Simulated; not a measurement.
```yaml
crystal:
  periodic: [false, false, false]
  atoms:
    - {symbol: N, position_ang: [-0.503081, -0.575933, -0.602892]}
    - {symbol: Al, position_ang: [0.488772, 0.702919, 0.118551]}
    - {symbol: Te, position_ang: [0.660443, -1.585991, 0.962991]}
    - {symbol: H, position_ang: [-1.489530, -0.767361, -0.489380]}
    - {symbol: H, position_ang: [0.835107, 2.926018, -0.204575]}
basis:
  gaussian: {orbitals: def2-TZVPP}
correlation: {method: ccsd_t, frozen_orbitals: {Al: 5, H: 0, "N": 1, Te: 9}}
```

Geometry: moved along internal coordinates away from the minimum.

Work out the structure from the coordinates.

Formula AlH₂NTe. Judged by distances it falls into 2 fragments: AlHNTe, H. Coordination, clear cases only: 1 N trigonal pyramidal.

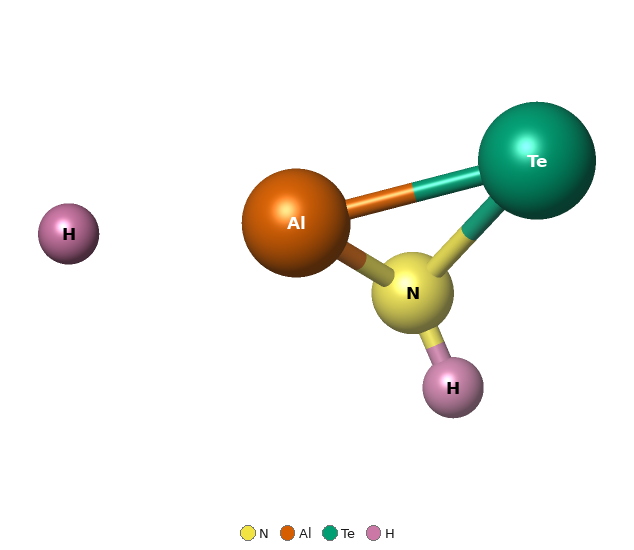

(Drawn from a calculation with the program.)

Run time: the run behind this (5 atoms in its input) needed 15 s on 2 threads (processor not recorded). The program was a development build.
